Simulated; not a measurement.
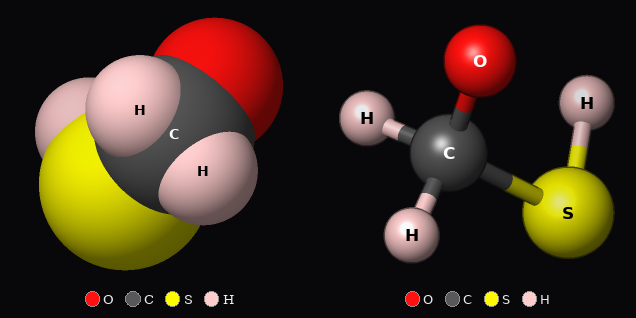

Two views of one molecule.

Charge 0, doublet. The computed structure is the end point of a PBE0-D4/def2-TZVP optimisation. No frequency run is at hand to confirm it as a minimum.

Identify the structure.

The molecule is CH3OS. Its SMILES string is `[O]CS`. It has no ring. Among its groups: thiol. This geometry has C1 symmetry. It is an open-shell species. Coordination: 1 C tetrahedral; 1 S bent.

The parts below concern this one geometry. Atoms keep their numbers from picture to picture.

## Dipole moment

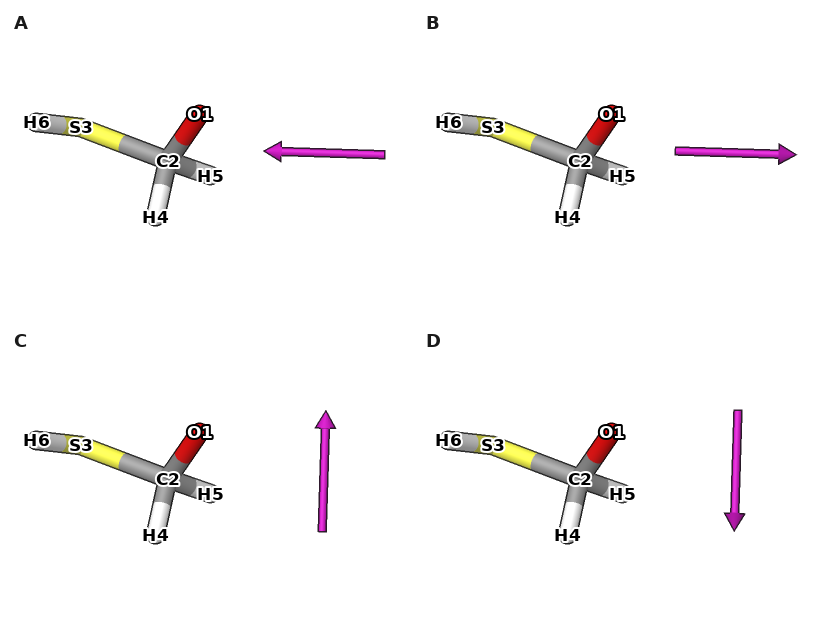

The same molecule four times, each with an arrow. No frequency run is at hand to confirm it as a minimum. Properties computed with UKS PBE0-D4/def2-TZVP.

Which arrow points along the dipole moment, from the negative to the positive end?

D. The dipole moment is 1.60 D; it points from the side of O1 to the side of H4 (the outermost atoms at the two ends).

## Electronic properties

No frequency run is at hand to confirm it as a minimum. Level of theory: UHF-CCSD(T), frozen core/def2-TZVPP.

Give the T1 diagnostic at this level.

0.020.

What is the ⟨S²⟩ of the determinant?

0.760.

## Charges

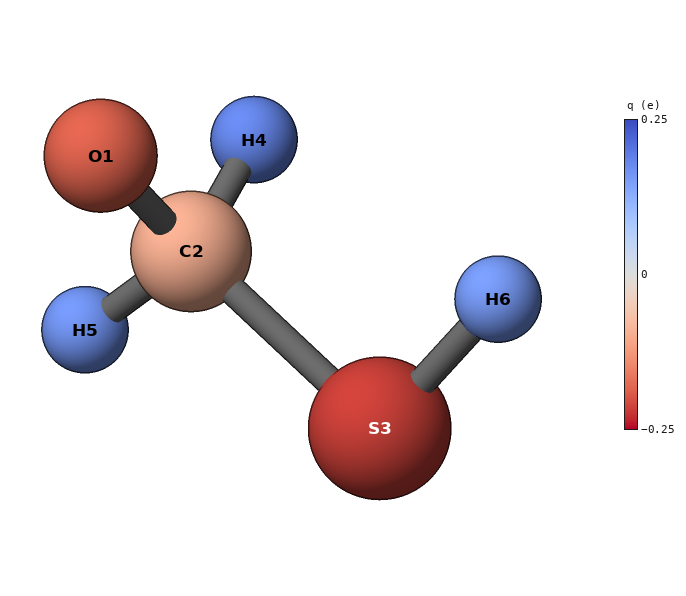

Atoms are coloured by their Mulliken charges. No frequency run is at hand to confirm it as a minimum. Method: UKS PBE0-D4/def2-TZVP.

Give the Mulliken charges atom by atom.

| atom | value (e) |
| --- | --- |
| O1 | −0.18 |
| C2 | −0.09 |
| S3 | −0.21 |
| H4 | 0.18 |
| H5 | 0.16 |
| H6 | 0.15 |

Mulliken values depend strongly on the basis set and can even reverse the polarity of a bond.

Wall time of the runs with 6 atoms in the input: CCSD(T)/def2-TZVPP, 69 s; PBE0-D4/def2-TZVP relaxation, 76 s. They ran on 2 threads of Arm Neoverse V2. Launch command: `dft run in.yaml --threads 2 --pin off --events-out ev --progress --plain --max-ram 4352MiB`. This isn't a like-for-like benchmark. The hosts were shared, and the program was a development build.
